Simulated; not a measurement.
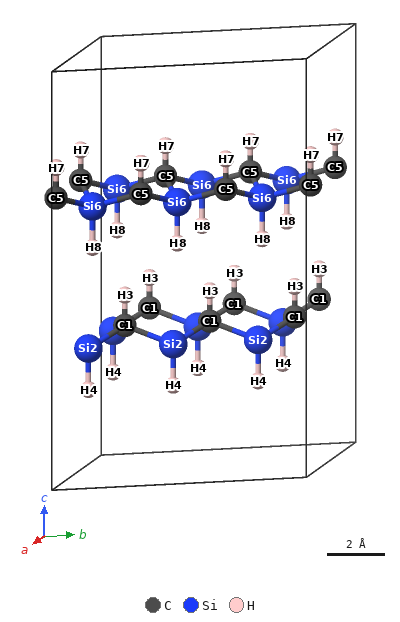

*The input geometry (ball-and-stick view of the 2 × 3 repeat of the cell, with the vacuum cut short, seen slightly off an axis; atoms are numbered from 1 in the order of the input). An atom can appear more than once, as a periodic image.*

Run report: CH2Si, geometry relaxation (part 1 of 2)

System: CH2Si (slab, 8 atoms in the cell).
Method: DFT PBE+D3(BJ), scalar-relativistic, plane waves, PAW, no spin polarisation.

The input holds or restrains some coordinates. Forces given for the steps count only the free coordinates. Figures and captions count atoms from 1; the log counts them from 0 in places.

**Input**
```yaml
crystal:
  lattice:
    - [3.1097591891, 0.0, 0.0]
    - [-1.5548795945, 2.6931304574, 0.0]
    - [0.0, 0.0, 23.8580033792]
  atoms:
    - { symbol: C, position: [0.3333333333, 0.6666666667, 0.2754405497] }
    - { symbol: Si, position: [0.6666666667, 0.3333333333, 0.2513100173] }
    - { symbol: H, position: [0.3333333333, 0.6666666667, 0.3217679824] }
    - { symbol: H, position: [0.6666666667, 0.3333333333, 0.1886159512] }
    - { symbol: C, position: [0.8333333333, 1.0, 0.4879876102] }
    - { symbol: Si, position: [0.5, 1.3333333333, 0.463804058] }
    - { symbol: H, position: [0.8333333333, 1.0, 0.5343560338] }
    - { symbol: H, position: [0.5, 1.3333333333, 0.4011747193] }
basis:
  ecutwfc: 420
kpoints:
  mp_grid: { grid: [9, 9, 1] }
hamiltonian:
  xc: pbe
  dispersion: d3bj
scf:
  occupations: { method: gaussian, width: 0.05 }
output:
  forces: true
  eigenvalues: true
relax:
  adjacent_minimum: "off"
  f_tol: 0.003
  max_steps: 20
  constraints: [{ site: 3 }, { sites: [0, 1, 2, 4, 5, 6, 7], fix: xy }]
efield:
  axis: 3
  dipole_correction: true
  ramp_width: 0.04
```

Launched with:
```bash
dft run input.yaml --threads 1 --pin off --max-ram 3072MiB --backend cpu --events-out ev --progress --plain --runs-dir out
```

**Log**
```
Engine: dft, aarch64-unknown-linux-gnu
Pseudopotentials: kind: paw
Pseudopotential: C, paw, valence charge 4, recommended cutoff 420 eV (normal), C.paw
Pseudopotential: Si, paw, valence charge 4, recommended cutoff 420 eV (normal), Si.paw
Pseudopotential: H, paw, valence charge 1, recommended cutoff 420 eV (normal), H.paw
Functional definition: PBE
  parameter kappa = 0.804
  parameter beta = 0.06672455060314922
  exchange = pbe_x(kappa = kappa, mu = beta*pi^2/3)
  correlation = pbe_c(beta = beta)
Crystal: 8 atoms, lattice volume = 199.810 Å³
Basis set: ecut = 420 eV, 3859 PW (Γ), exchange–correlation on 48×48×320 points (8 copies of the dense FFT grid, shifted against one another)
Bands: 18, of which v1, the nominal top of the filled ones, is band 10 counted from 1 (9 counted from 0)
Symmetry: 1 space group operations
Space group: P1 (ITA 1), of the structure as read, at distance tolerance 5.8e-5 Å
k-points: 41 of 81 (time reversal used)
Non-local potential: C, projectors of the file, l = 0: 2, l = 1: 2, l = 2: 1
Non-local potential: Si, projectors of the file, l = 0: 2, l = 1: 2, l = 2: 2
Non-local potential: H, projectors of the file, l = 0: 2, l = 1: 1
PAW form: soft (Blöchl's): semilocal exchange-correlation on the pseudo side does not see the compensation charge
PAW one-centre angular grid: C, 110 points (default); XC on 64 Gauss nodes
PAW one-centre angular grid: Si, 110 points (default); XC on 64 Gauss nodes
PAW one-centre angular grid: H, 110 points (default); XC on 64 Gauss nodes
Initial density: superposition of atomic densities (neutral atoms: chi_scale 0, normalization atom), corrected by the library's trained network
Initial wavefunctions: pseudopotential atomic-orbital guess
Functional: x = pbe(κ = 0.804, μ = 0.2195149727645171), c = pbe(β = 0.06672455060314922)
SCF iter   1: F=—  HF=-1838.815464 eV  |F-HF|=—  |Δ(HF+E_count)|=         —  Δρ=2.42e-3  dr2=4.13e-2  ethr=1.77e-3  p=0.086 e·Å  D=7.81e-2 V/Å  ΔV_dip=-1.86 eV  dr2_dipole=5.94e-3  V_vac-E_F(+/−)=2.74/4.60 eV  ⟨swp⟩=8.2  Hψ=5470  notcnv=0  defer=7
efield: sawtooth ramp at fractional position 0.8415 (placed from the atoms, in the widest stretch of the axis that holds none; the zero of the levels goes with the place), width 0.0400; the density the first Hamiltonian is built on has a dipole p = 0.086 e·Å; the dipole correction subtracts the counter field D = 7.81e-2 V/Å, which shifts the + side's vacuum level by -1.86 eV against the − side's; the planar-averaged density in the ramp window peaks in size at 3.0e-5 e/Å³
preconditioner: auto → none  [insulator: Δε(μ)=3.214 eV  Ē_g=11.854 eV  σ=0.050 eV  W_gap=1.00  n_scr=14 (ndim 8)  ℏωp=11.7 eV  f_vac=0.556  D(μ)=0.00/eV (n_scr^D=0)  ε∞_Penn≈2.0]
SCF iter   2: F=—  HF=-1838.798919 eV  |F-HF|=—  |Δ(HF+E_count)|=   1.65e-2  Δρ=1.45e-3  dr2=6.43e-3  ethr=2.06e-4  p=0.143 e·Å  D=1.30e-1 V/Å  ΔV_dip=-3.10 eV  dr2_dipole=4.56e-5  V_vac-E_F(+/−)=2.00/5.10 eV  ⟨swp⟩=3.8  Hψ=1664  notcnv=0  defer=137
SCF iter   3: F=—  HF=-1838.799005 eV  |F-HF|=—  |Δ(HF+E_count)|=   8.63e-5  Δρ=5.48e-4  dr2=1.42e-3  ethr=3.21e-5  p=0.149 e·Å  D=1.35e-1 V/Å  ΔV_dip=-3.22 eV  dr2_dipole=5.33e-4  V_vac-E_F(+/−)=1.88/5.10 eV  ⟨swp⟩=2.1  Hψ=1198  notcnv=0  defer=137
SCF iter   4: F=—  HF=-1838.798982 eV  |F-HF|=—  |Δ(HF+E_count)|=   2.30e-5  Δρ=3.55e-4  dr2=8.37e-4  ethr=7.08e-6  p=0.165 e·Å  D=1.50e-1 V/Å  ΔV_dip=-3.57 eV  dr2_dipole=1.97e-4  V_vac-E_F(+/−)=1.74/5.30 eV  ⟨swp⟩=2.7  Hψ=1131  notcnv=0  defer=137
SCF iter   5: F=—  HF=-1838.798837 eV  |F-HF|=—  |Δ(HF+E_count)|=   1.46e-4  Δρ=1.43e-4  dr2=5.65e-5  ethr=4.18e-6  p=0.161 e·Å  D=1.46e-1 V/Å  ΔV_dip=-3.49 eV  dr2_dipole=2.39e-6  V_vac-E_F(+/−)=1.75/5.24 eV  ⟨swp⟩=1.4  Hψ=1079  notcnv=0  defer=136
SCF iter   6: F=—  HF=-1838.798809 eV  |F-HF|=—  |Δ(HF+E_count)|=   2.80e-5  Δρ=4.02e-5  dr2=3.73e-6  ethr=2.83e-7  p=0.161 e·Å  D=1.46e-1 V/Å  ΔV_dip=-3.49 eV  dr2_dipole=3.21e-7  V_vac-E_F(+/−)=1.74/5.23 eV  ⟨swp⟩=2.0  Hψ=906  notcnv=0  defer=136
SCF iter   7: F=—  HF=-1838.798812 eV  |F-HF|=—  |Δ(HF+E_count)|=   2.91e-6  Δρ=1.22e-5  dr2=3.68e-7  ethr=1.86e-8  p=0.161 e·Å  D=1.46e-1 V/Å  ΔV_dip=-3.49 eV  dr2_dipole=8.80e-9  V_vac-E_F(+/−)=1.74/5.23 eV  ⟨swp⟩=2.3  Hψ=980  notcnv=0  defer=136
iter 8 did not close the SCF: its close was put off until two iterations running show no level that it waits for move by more than its bar (scf_convergence_deferred on its scf_iter line)
SCF iter   8: F=-1838.798812 eV  HF=-1838.798812 eV  |F-HF|=5.74e-8  |Δ(HF+E_count)|=   1.97e-7  Δρ=5.74e-6  dr2=1.30e-7  ethr=1.12e-9  p=0.161 e·Å  D=1.46e-1 V/Å  ΔV_dip=-3.49 eV  dr2_dipole=2.10e-9  V_vac-E_F(+/−)=1.74/5.23 eV  ⟨swp⟩=15.5  Hψ=5040  notcnv=0
iter 9 did not close the SCF: its close was put off until two iterations running show no level that it waits for move by more than its bar (scf_convergence_deferred on its scf_iter line)
SCF iter   9: F=-1838.798812 eV  HF=-1838.798812 eV  |F-HF|=1.99e-9  |Δ(HF+E_count)|=   1.95e-8  Δρ=1.96e-6  dr2=1.16e-8  ethr=6.49e-10  p=0.161 e·Å  D=1.46e-1 V/Å  ΔV_dip=-3.49 eV  dr2_dipole=4.47e-10  V_vac-E_F(+/−)=1.74/5.23 eV  ⟨swp⟩=6.5  Hψ=3376  notcnv=0
SCF iter  10: F=-1838.798812 eV  HF=-1838.798812 eV  |F-HF|=5.25e-11  |Δ(HF+E_count)|=   4.82e-9  Δρ=5.10e-7  dr2=6.12e-10  ethr=5.82e-11  p=0.161 e·Å  D=1.46e-1 V/Å  ΔV_dip=-3.49 eV  dr2_dipole=1.06e-11  V_vac-E_F(+/−)=1.74/5.23 eV  ⟨swp⟩=3.2  Hψ=2689  notcnv=0
SCF 1 converged in 10 iterations: F = -1838.798812 eV  dr2 = 6.12e-10
  greatest PAW one-centre occupation: 0.647 electrons in one spin orbital (limit 2), on the C atom at site 0 (counted from 0), in its partial waves of l = 0
relax step   1: F+E_penalty+E_count = -1838.79881198 eV  Δ(F+E_penalty+E_count) = +0.000e0 eV  max|allowed force component| = 1.444e-2 eV/Å  Δτ_max = 0.0000 Å  (10 SCF iters, dr2 threshold 2.25e-7 eV, accepted)
Initial density: handed on by an earlier stage of this run
Initial wavefunctions: those handed on with the density
iter 1 solved again at ethr=2.71e-4 eV; its pass at ethr=3.10e-3 eV (dr2=5.43e-2 eV) is discarded
SCF iter   1: F=—  HF=-1838.811786 eV  |F-HF|=—  |Δ(HF+E_count)|=         —  Δρ=5.99e-3  dr2=5.87e-2  ethr=2.71e-4  p=0.161 e·Å  D=1.46e-1 V/Å  ΔV_dip=-3.49 eV  dr2_dipole=1.58e-3  V_vac-E_F(+/−)=1.67/5.15 eV  ⟨swp⟩=1.1  Hψ=3702  notcnv=0  defer=140
efield: sawtooth ramp at fractional position 0.8415 (handed on by an earlier solve), width 0.0400; the density the first Hamiltonian is built on has a dipole p = 0.161 e·Å; the dipole correction subtracts the counter field D = 1.46e-1 V/Å, which shifts the + side's vacuum level by -3.49 eV against the − side's; the planar-averaged density in the ramp window peaks in size at 1.0e-6 e/Å³
preconditioner: auto → none  [insulator: Δε(μ)=2.185 eV  Ē_g=11.656 eV  σ=0.050 eV  W_gap=1.00  n_scr=14 (ndim 8)  ℏωp=11.7 eV  f_vac=0.567  D(μ)=0.00/eV (n_scr^D=0)  ε∞_Penn≈2.0]
SCF iter   2: F=—  HF=-1838.806523 eV  |F-HF|=—  |Δ(HF+E_count)|=   5.26e-3  Δρ=1.93e-3  dr2=2.59e-2  ethr=2.71e-4  p=0.191 e·Å  D=1.73e-1 V/Å  ΔV_dip=-4.12 eV  dr2_dipole=4.33e-3  V_vac-E_F(+/−)=1.35/5.47 eV  ⟨swp⟩=3.4  Hψ=1374  notcnv=0  defer=137
SCF iter   3: F=—  HF=-1838.800749 eV  |F-HF|=—  |Δ(HF+E_count)|=   5.77e-3  Δρ=1.97e-3  dr2=5.97e-3  ethr=1.30e-4  p=0.159 e·Å  D=1.44e-1 V/Å  ΔV_dip=-3.43 eV  dr2_dipole=2.99e-4  V_vac-E_F(+/−)=1.74/5.17 eV  ⟨swp⟩=3.0  Hψ=1392  notcnv=0  defer=140
SCF iter   4: F=—  HF=-1838.800074 eV  |F-HF|=—  |Δ(HF+E_count)|=   6.74e-4  Δρ=7.74e-4  dr2=9.14e-4  ethr=2.98e-5  p=0.162 e·Å  D=1.47e-1 V/Å  ΔV_dip=-3.50 eV  dr2_dipole=1.60e-6  V_vac-E_F(+/−)=1.73/5.22 eV  ⟨swp⟩=1.9  Hψ=713  notcnv=0  defer=140
SCF iter   5: F=—  HF=-1838.799961 eV  |F-HF|=—  |Δ(HF+E_count)|=   1.13e-4  Δρ=1.87e-4  dr2=4.20e-5  ethr=4.57e-6  p=0.160 e·Å  D=1.45e-1 V/Å  ΔV_dip=-3.46 eV  dr2_dipole=4.07e-6  V_vac-E_F(+/−)=1.74/5.20 eV  ⟨swp⟩=2.3  Hψ=905  notcnv=0  defer=140
SCF iter   6: F=—  HF=-1838.799994 eV  |F-HF|=—  |Δ(HF+E_count)|=   3.26e-5  Δρ=5.57e-5  dr2=1.03e-5  ethr=2.10e-7  p=0.161 e·Å  D=1.46e-1 V/Å  ΔV_dip=-3.48 eV  dr2_dipole=1.42e-6  V_vac-E_F(+/−)=1.74/5.22 eV  ⟨swp⟩=2.1  Hψ=977  notcnv=0  defer=140
SCF iter   7: F=—  HF=-1838.799969 eV  |F-HF|=—  |Δ(HF+E_count)|=   2.48e-5  Δρ=1.42e-5  dr2=1.72e-7  ethr=5.14e-8  p=0.161 e·Å  D=1.45e-1 V/Å  ΔV_dip=-3.47 eV  dr2_dipole=5.87e-14  V_vac-E_F(+/−)=1.74/5.21 eV  ⟨swp⟩=2.1  Hψ=881  notcnv=0  defer=140
SCF iter   8: F=—  HF=-1838.799969 eV  |F-HF|=—  |Δ(HF+E_count)|=   1.42e-7  Δρ=6.03e-6  dr2=3.59e-8  ethr=8.60e-10  p=0.161 e·Å  D=1.45e-1 V/Å  ΔV_dip=-3.47 eV  dr2_dipole=6.79e-10  V_vac-E_F(+/−)=1.74/5.21 eV  ⟨swp⟩=2.1  Hψ=980  notcnv=0  defer=140
iter 9 did not close the SCF: its close was put off until two iterations running show no level that it waits for move by more than its bar (scf_convergence_deferred on its scf_iter line)
SCF iter   9: F=-1838.799969 eV  HF=-1838.799969 eV  |F-HF|=1.05e-9  |Δ(HF+E_count)|=   2.57e-8  Δρ=1.31e-6  dr2=1.98e-9  ethr=6.51e-11  p=0.161 e·Å  D=1.45e-1 V/Å  ΔV_dip=-3.47 eV  dr2_dipole=7.67e-11  V_vac-E_F(+/−)=1.74/5.21 eV  ⟨swp⟩=12.4  Hψ=4419  notcnv=0
SCF iter  10: F=-1838.799969 eV  HF=-1838.799969 eV  |F-HF|=7.48e-11  |Δ(HF+E_count)|=   1.62e-9  Δρ=3.20e-7  dr2=1.00e-10  ethr=9.88e-12  p=0.161 e·Å  D=1.45e-1 V/Å  ΔV_dip=-3.47 eV  dr2_dipole=5.91e-13  V_vac-E_F(+/−)=1.74/5.21 eV  ⟨swp⟩=3.5  Hψ=2622  notcnv=0
SCF 2 converged in 10 iterations: F = -1838.799969 eV  dr2 = 1.00e-10
  greatest PAW one-centre occupation: 0.646 electrons in one spin orbital (limit 2), on the C atom at site 0 (counted from 0), in its partial waves of l = 0
relax step   2: F+E_penalty+E_count = -1838.79996945 eV  Δ(F+E_penalty+E_count) = -1.157e-3 eV  max|allowed force component| = 6.452e-3 eV/Å  Δτ_max = 0.0602 Å  (10 SCF iters, accepted)
iter 1 solved again at ethr=5.63e-4 eV; its pass at ethr=3.10e-3 eV (dr2=1.13e-1 eV) is discarded
SCF iter   1: F=—  HF=-1838.825938 eV  |F-HF|=—  |Δ(HF+E_count)|=         —  Δρ=8.68e-3  dr2=1.24e-1  ethr=5.63e-4  p=0.161 e·Å  D=1.45e-1 V/Å  ΔV_dip=-3.47 eV  dr2_dipole=3.83e-3  V_vac-E_F(+/−)=1.64/5.11 eV  ⟨swp⟩=1.0  Hψ=3743  notcnv=0  defer=138
efield: sawtooth ramp at fractional position 0.8415 (handed on by an earlier solve), width 0.0400; the density the first Hamiltonian is built on has a dipole p = 0.161 e·Å; the dipole correction subtracts the counter field D = 1.45e-1 V/Å, which shifts the + side's vacuum level by -3.47 eV against the − side's; the planar-averaged density in the ramp window peaks in size at 4.6e-7 e/Å³
eigensolver tolerance schedule calibrated: the retry pair's looser diagonalisation under-reported the residual by θ = 0.09 (0.13/decade); ethr = c·dr2/N_el runs at the constant in force after the calibration composes with the one it found (an armed cap, an earlier calibration), c = 6.4e-2
preconditioner: auto → none  [insulator: Δε(μ)=2.291 eV  Ē_g=11.674 eV  σ=0.050 eV  W_gap=1.00  n_scr=14 (ndim 8)  ℏωp=11.7 eV  f_vac=0.572  D(μ)=0.00/eV (n_scr^D=0)  ε∞_Penn≈2.0]
SCF iter   2: F=—  HF=-1838.814486 eV  |F-HF|=—  |Δ(HF+E_count)|=   1.15e-2  Δρ=2.81e-3  dr2=5.38e-2  ethr=3.96e-4  p=0.207 e·Å  D=1.87e-1 V/Å  ΔV_dip=-4.46 eV  dr2_dipole=1.04e-2  V_vac-E_F(+/−)=1.15/5.62 eV  ⟨swp⟩=4.0  Hψ=1654  notcnv=0  defer=137
SCF iter   3: F=—  HF=-1838.802271 eV  |F-HF|=—  |Δ(HF+E_count)|=   1.22e-2  Δρ=2.86e-3  dr2=1.27e-2  ethr=1.72e-4  p=0.157 e·Å  D=1.42e-1 V/Å  ΔV_dip=-3.40 eV  dr2_dipole=7.37e-4  V_vac-E_F(+/−)=1.75/5.15 eV  ⟨swp⟩=3.3  Hψ=1642  notcnv=0  defer=138
SCF iter   4: F=—  HF=-1838.800755 eV  |F-HF|=—  |Δ(HF+E_count)|=   1.52e-3  Δρ=1.14e-3  dr2=1.93e-3  ethr=4.06e-5  p=0.162 e·Å  D=1.47e-1 V/Å  ΔV_dip=-3.50 eV  dr2_dipole=2.41e-6  V_vac-E_F(+/−)=1.73/5.23 eV  ⟨swp⟩=2.0  Hψ=984  notcnv=0  defer=136
SCF iter   5: F=—  HF=-1838.800517 eV  |F-HF|=—  |Δ(HF+E_count)|=   2.38e-4  Δρ=2.77e-4  dr2=8.94e-5  ethr=6.16e-6  p=0.159 e·Å  D=1.44e-1 V/Å  ΔV_dip=-3.45 eV  dr2_dipole=9.06e-6  V_vac-E_F(+/−)=1.75/5.20 eV  ⟨swp⟩=2.1  Hψ=962  notcnv=0  defer=136
SCF iter   6: F=—  HF=-1838.800499 eV  |F-HF|=—  |Δ(HF+E_count)|=   1.79e-5  Δρ=8.42e-5  dr2=2.29e-5  ethr=2.86e-7  p=0.161 e·Å  D=1.46e-1 V/Å  ΔV_dip=-3.47 eV  dr2_dipole=2.58e-6  V_vac-E_F(+/−)=1.75/5.22 eV  ⟨swp⟩=2.3  Hψ=1046  notcnv=0  defer=136
SCF iter   7: F=—  HF=-1838.800498 eV  |F-HF|=—  |Δ(HF+E_count)|=   1.04e-6  Δρ=2.01e-5  dr2=3.06e-7  ethr=7.31e-8  p=0.160 e·Å  D=1.45e-1 V/Å  ΔV_dip=-3.46 eV  dr2_dipole=1.22e-9  V_vac-E_F(+/−)=1.75/5.21 eV  ⟨swp⟩=2.6  Hψ=938  notcnv=0  defer=136
SCF iter   8: F=—  HF=-1838.800476 eV  |F-HF|=—  |Δ(HF+E_count)|=   2.22e-5  Δρ=7.01e-6  dr2=5.52e-8  ethr=9.77e-10  p=0.160 e·Å  D=1.45e-1 V/Å  ΔV_dip=-3.46 eV  dr2_dipole=8.81e-10  V_vac-E_F(+/−)=1.75/5.21 eV  ⟨swp⟩=2.0  Hψ=1128  notcnv=0  defer=136
iter 9 did not close the SCF: its close was put off until two iterations running show no level that it waits for move by more than its bar (scf_convergence_deferred on its scf_iter line)
SCF iter   9: F=-1838.800476 eV  HF=-1838.800476 eV  |F-HF|=2.76e-10  |Δ(HF+E_count)|=   3.42e-8  Δρ=1.56e-6  dr2=3.51e-9  ethr=2.88e-11  p=0.160 e·Å  D=1.45e-1 V/Å  ΔV_dip=-3.46 eV  dr2_dipole=1.24e-10  V_vac-E_F(+/−)=1.75/5.21 eV  ⟨swp⟩=11.7  Hψ=4705  notcnv=0
iter 10 did not close the SCF: its close was put off until two iterations running show no level that it waits for move by more than its bar (scf_convergence_deferred on its scf_iter line)
SCF iter  10: F=-1838.800476 eV  HF=-1838.800476 eV  |F-HF|=1.25e-10  |Δ(HF+E_count)|=   1.47e-9  Δρ=4.10e-7  dr2=1.72e-10  ethr=1.12e-11  p=0.160 e·Å  D=1.45e-1 V/Å  ΔV_dip=-3.46 eV  dr2_dipole=2.48e-13  V_vac-E_F(+/−)=1.75/5.21 eV  ⟨swp⟩=3.6  Hψ=2756  notcnv=0
SCF iter  11: F=-1838.800476 eV  HF=-1838.800476 eV  |F-HF|=7.28e-12  |Δ(HF+E_count)|=  1.56e-10  Δρ=9.00e-8  dr2=1.91e-11  ethr=1.00e-12  p=0.160 e·Å  D=1.45e-1 V/Å  ΔV_dip=-3.46 eV  dr2_dipole=1.10e-12  V_vac-E_F(+/−)=1.75/5.21 eV  ⟨swp⟩=2.4  Hψ=2147  notcnv=0
SCF 3 converged in 11 iterations: F = -1838.800476 eV  dr2 = 1.91e-11
relax step   3: F+E_penalty+E_count = -1838.80047581 eV  Δ(F+E_penalty+E_count) = -5.064e-4 eV  max|allowed force component| = 1.067e-2 eV/Å  Δτ_max = 0.0869 Å  (11 SCF iters, accepted)
```

Run time: the PBE+D3(BJ) relaxation behind this (8 atoms in its input) needed 3.1 min of wall time on one thread of Arm Neoverse N1, with a peak memory of 0.46 GiB. The host was shared with other jobs. The program was a development build.
